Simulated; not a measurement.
```sh
dft run in.yaml --threads 2 --pin off --events-out ev --progress --plain --max-ram 4352MiB
```

```yaml
crystal:
  periodic: [false, false, false]
  atoms:
    - {symbol: Al, position_ang: [-1.279464, 1.128081, -1.616653]}
    - {symbol: Al, position_ang: [0.382842, 0.958276, 1.635882]}
    - {symbol: S, position_ang: [0.217414, -1.615738, 0.659894]}
    - {symbol: H, position_ang: [-0.778183, -0.144918, -2.391049]}
    - {symbol: H, position_ang: [-2.271654, 2.291904, -1.944407]}
    - {symbol: H, position_ang: [-0.573274, 1.212559, -0.109028]}
    - {symbol: H, position_ang: [1.170682, -1.553671, -0.288699]}
    - {symbol: H, position_ang: [1.031395, -2.194060, 1.562464]}
basis:
  gaussian: {orbitals: def2-TZVPP}
total_charge: 1
hamiltonian: {xc: r2scan, dispersion: d4}
```

Work out the structure from the coordinates.

The species is Al2H5S(+). Judged by distances it falls into 3 fragments: AlH3, Al, H2S. The point group is C1. Coordination: 1 Al trigonal planar; 1 S bent.

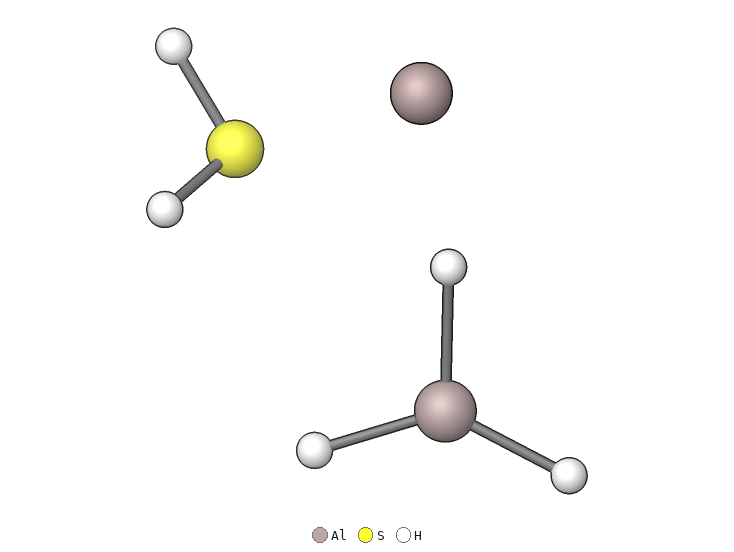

The r2SCAN-D4/def2-TZVPP run behind this (8 atoms in its input) took 1.5 s of wall time on 2 threads of AMD EPYC 9R45. The host was shared, so the time is rough. The program was a development build.
